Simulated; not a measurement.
A series of calculations on SiPNH$_{5}$F

Part 1: Relaxation

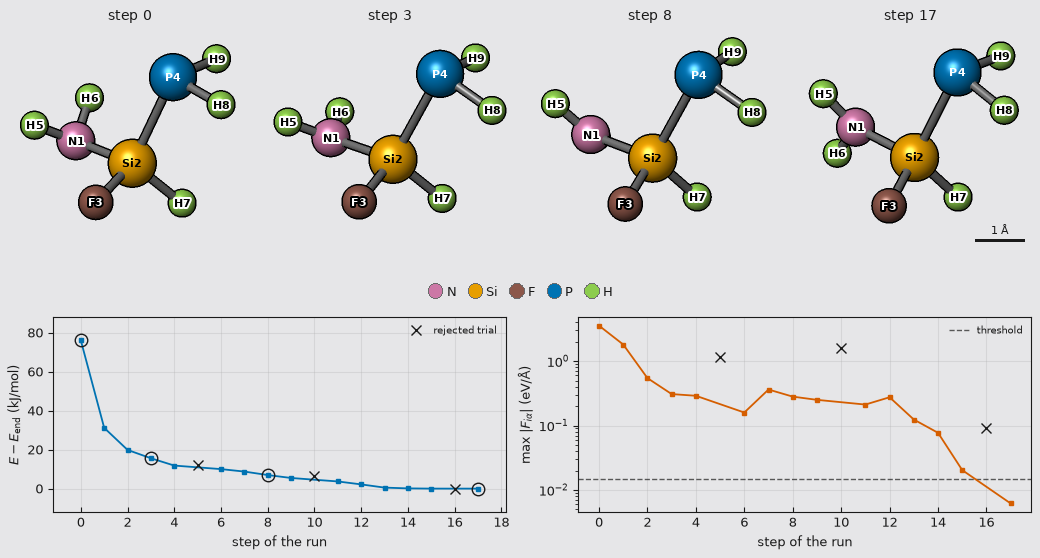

Frames of a relaxation of SiPNH5F, marked on the history of the run. A ball-and-stick model, seen at a tilt.

The run was meant to prepare an end point of a later path (torsion) calculation, from a guessed geometry; whether the relaxed structure still is that end point isn't judged here.

Method: RKS r2SCAN/def2-mTZVP. Set-up: no spin polarisation; force threshold 0.015 eV/Å; at most 40 steps.

Q: What happens along the run?

A: The atom that moves furthest after the best rigid fit is H6 (1.35 Å). By element the largest moves are H 1.35 Å, F 0.28 Å, P 0.28 Å, N 0.28 Å, Si 0.13 Å. Some distances before and after: Si2–P4 2.126 → 2.247 Å, N1–Si2 1.631 → 1.704 Å, N1–H6 1.065 → 1.011 Å, N1–H5 1.053 → 1.011 Å. Bond angles that change, for instance: Si2–N1–H5 110.0° → 121.8°, Si2–N1–H6 111.2° → 121.7°, N1–Si2–F3 105.6° → 115.0°. After 14 accepted moves (17 points after the start) the energy has fallen by 76.0 kJ/mol. The largest force component goes from 3.6 to 0.0062 eV/Å. The line search rejected the trial steps at points 5, 10, 16 of the run, counted from 0. From step 0 to 3: H6 moves most (0.48 Å), energy −60.4 kJ/mol. From step 3 to 8: H6 moves most (0.52 Å), energy −8.61 kJ/mol. From step 8 to 17: H6 moves most (0.53 Å), energy −6.97 kJ/mol.

```json
{"step": "0", "E − E(0), kJ/mol": "0.00", "largest force component, eV/Å": "3.5611", "note": ""}
{"step": "1", "E − E(0), kJ/mol": "-44.83", "largest force component, eV/Å": "1.8129", "note": ""}
{"step": "2", "E − E(0), kJ/mol": "-56.15", "largest force component, eV/Å": "0.5454", "note": ""}
{"step": "3", "E − E(0), kJ/mol": "-60.43", "largest force component, eV/Å": "0.3080", "note": ""}
{"step": "4", "E − E(0), kJ/mol": "-64.18", "largest force component, eV/Å": "0.2899", "note": ""}
{"step": "5", "E − E(0), kJ/mol": "-63.75", "largest force component, eV/Å": "1.1488", "note": "rejected"}
{"step": "6", "E − E(0), kJ/mol": "-65.99", "largest force component, eV/Å": "0.1592", "note": ""}
{"step": "7", "E − E(0), kJ/mol": "-67.26", "largest force component, eV/Å": "0.3624", "note": ""}
{"step": "8", "E − E(0), kJ/mol": "-69.04", "largest force component, eV/Å": "0.2812", "note": ""}
{"step": "9", "E − E(0), kJ/mol": "-70.54", "largest force component, eV/Å": "0.2506", "note": ""}
{"step": "10", "E − E(0), kJ/mol": "-69.45", "largest force component, eV/Å": "1.5729", "note": "rejected"}
{"step": "11", "E − E(0), kJ/mol": "-72.32", "largest force component, eV/Å": "0.2117", "note": ""}
{"step": "12", "E − E(0), kJ/mol": "-73.84", "largest force component, eV/Å": "0.2749", "note": ""}
{"step": "13", "E − E(0), kJ/mol": "-75.48", "largest force component, eV/Å": "0.1240", "note": ""}
{"step": "14", "E − E(0), kJ/mol": "-75.88", "largest force component, eV/Å": "0.0771", "note": ""}
{"step": "15", "E − E(0), kJ/mol": "-75.99", "largest force component, eV/Å": "0.0203", "note": ""}
{"step": "16", "E − E(0), kJ/mol": "-75.96", "largest force component, eV/Å": "0.0927", "note": "rejected"}
{"step": "17", "E − E(0), kJ/mol": "-76.00", "largest force component, eV/Å": "0.0062", "note": ""}
```

Part 2: Relaxation

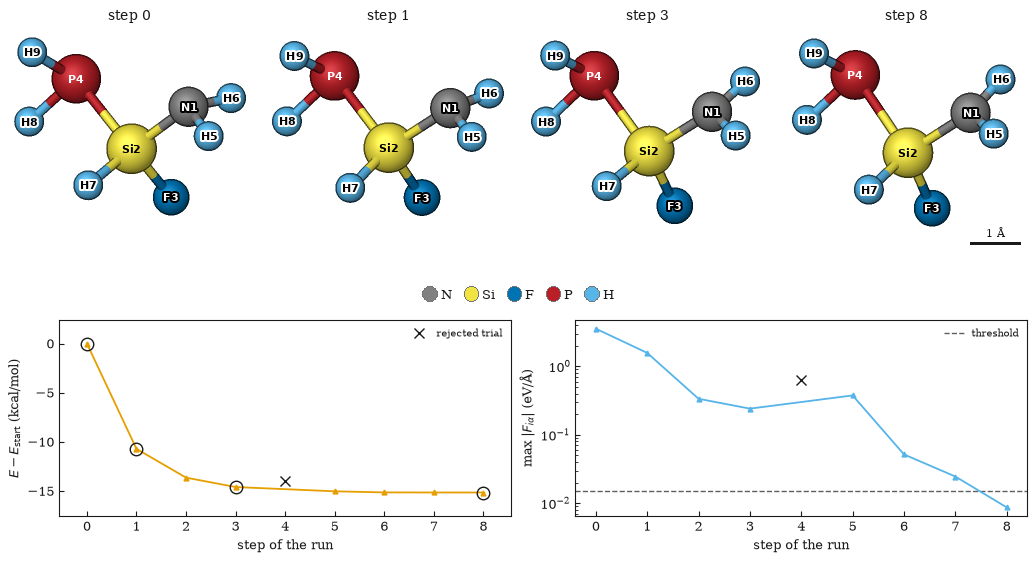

Frames of a relaxation of SiPNH₅F, marked on the history of the run. The picture is a ball-and-stick view, seen at a tilt.

The run was meant to prepare an end point of a later path (torsion) calculation, from a guessed geometry; whether the relaxed structure still is that end point isn't judged here.

These are results of RKS r2SCAN/def2-mTZVP, not measurements. Settings: no spin polarisation; force threshold 0.015 eV/Å; at most 40 steps.

Question: Describe the path.

Answer: The energy falls by 15.1 kcal/mol in 7 accepted moves (8 points after the start). The largest force component goes from 3.5 to 0.0087 eV/Å. The line search rejected the trial step at point 4 of the run, counted from 0. The largest move after the best rigid fit is that of H6, 0.44 Å. By element the largest moves are H 0.44 Å, F 0.40 Å, N 0.16 Å, P 0.12 Å, Si 0.08 Å. Among the contacts that change: Si2–P4 2.126 → 2.247 Å, N1–Si2 1.631 → 1.704 Å, N1–H6 1.065 → 1.011 Å, N1–H5 1.053 → 1.011 Å. Among the angles between lasting bonds that change: Si2–N1–H5 110.0° → 121.7°, Si2–N1–H6 111.2° → 121.8°, N1–Si2–F3 105.6° → 115.0°. From step 0 to 1: F3 moves most (0.17 Å), energy −10.7 kcal/mol. From step 1 to 3: H6 moves most (0.28 Å), energy −3.88 kcal/mol. From step 3 to 8: H7 moves most (0.10 Å), energy −0.56 kcal/mol.

```json
{"step": "0", "E − E(0), kcal/mol": "0.00", "largest force component, eV/Å": "3.5498", "note": ""}
{"step": "1", "E − E(0), kcal/mol": "-10.71", "largest force component, eV/Å": "1.5713", "note": ""}
{"step": "2", "E − E(0), kcal/mol": "-13.64", "largest force component, eV/Å": "0.3356", "note": ""}
{"step": "3", "E − E(0), kcal/mol": "-14.59", "largest force component, eV/Å": "0.2408", "note": ""}
{"step": "4", "E − E(0), kcal/mol": "-13.96", "largest force component, eV/Å": "0.6393", "note": "rejected"}
{"step": "5", "E − E(0), kcal/mol": "-15.03", "largest force component, eV/Å": "0.3757", "note": ""}
{"step": "6", "E − E(0), kcal/mol": "-15.14", "largest force component, eV/Å": "0.0516", "note": ""}
{"step": "7", "E − E(0), kcal/mol": "-15.15", "largest force component, eV/Å": "0.0245", "note": ""}
{"step": "8", "E − E(0), kcal/mol": "-15.15", "largest force component, eV/Å": "0.0087", "note": ""}
```

Part 3: Path

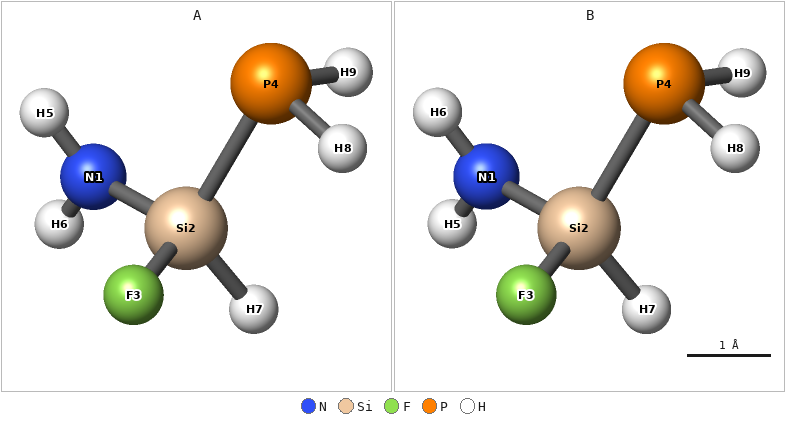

The two relaxed end points of a path for SiPNH₅F. The picture is a ball-and-stick view, seen from a free direction.

Method: RKS r2SCAN/def2-mTZVP.

Run with 5 movable images; climbing image; force threshold 0.05 eV/Å; iteration limit 60.

Start:
```xyz
9

N    -0.2033    1.3478   -0.8019
Si    0.5618    0.0004   -0.0918
F     1.4944   -0.8636   -1.0935
P    -1.0705   -1.4095    0.5395
H    -0.9646    1.2432   -1.4593
H     0.2849    2.2219   -0.9432
H     1.4763    0.5226    0.9501
H    -0.1819   -2.3677    1.1073
H    -1.3085   -0.7416    1.7758
```

End:
```xyz
9

N    -0.2040    1.3470   -0.8020
Si    0.5630    0.0013   -0.0906
F     1.4957   -0.8629   -1.0921
P    -1.0710   -1.4068    0.5395
H     0.2831    2.2215   -0.9445
H    -0.9645    1.2404   -1.4601
H     1.4770    0.5245    0.9513
H    -0.1849   -2.3695    1.1034
H    -1.3059   -0.7420    1.7781
```

> Predict the minimum-energy path and its barrier.

The barrier is about 18.0 kJ/mol in both directions, with image 3 at the top; the ends have the same energy. The motion is a rotation about the N1–Si2 bond. No bond forms or breaks between the ends. Bond angles that change up to the highest image, for instance: N1–Si2–F3 115.0° → 105.5°, N1–Si2–H7 106.9° → 113.4°. The band converged in 20 iterations, with a climbing image at the top. At the top, the vibrational analysis gives one imaginary mode (206i cm⁻¹), as a transition state must have.

Energies of the converged images:

```tsv
image	path (Å)	E (kJ/mol)
0	0.00	0.0
1	0.72	5.9
2	1.44	14.0
3	2.15	18.0
4	2.80	14.2
5	3.45	4.8
6	4.10	0.0
```

The geometry at the top of the path:

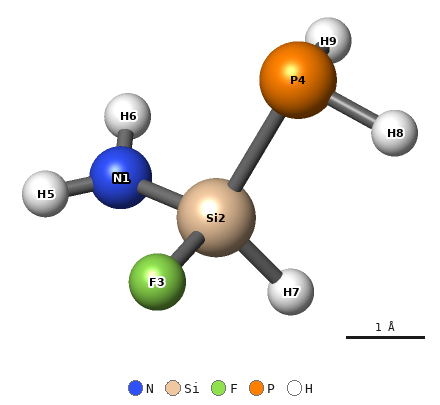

Wall times: r2SCAN/def2-mTZVP relaxation (2 runs, 9 atoms), 16 to 27 s each; r2SCAN/def2-mTZVP vibrational analysis, 33 s; r2SCAN/def2-mTZVP path search (9 atoms), 1.7 min. They ran on 2 threads of AMD EPYC 9R45 (Zen 5). Launch command: `dft run input.yaml --threads 2 --pin off --max-ram 3072MiB --backend cpu --events-out ev --progress --plain --runs-dir out`. Each time covers all that its run computed. The hosts were shared, and the program was a development build.
